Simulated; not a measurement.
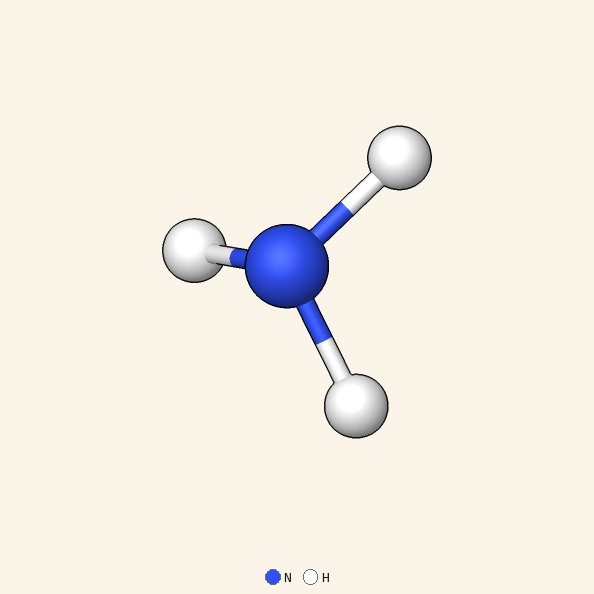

Harmonic vibrations computed with RKS PBE0-D4/def2-TZVP at a stationary point of the same level.

How many imaginary frequencies does it have?

Answer. A minimum: no imaginary frequency, and the lowest mode lies at 1031 cm⁻¹.

How many vibrational modes are there, and where do they lie?

Answer. 6 modes: 1031, 1670, 1670, 3502, 3631, 3631 cm⁻¹.

The PBE0-D4/def2-TZVP vibrational analysis behind this (4 atoms in its input) needed 1 s of wall time on 4 threads of AMD EPYC 9R45. The host was shared with other jobs. The program was a development build.
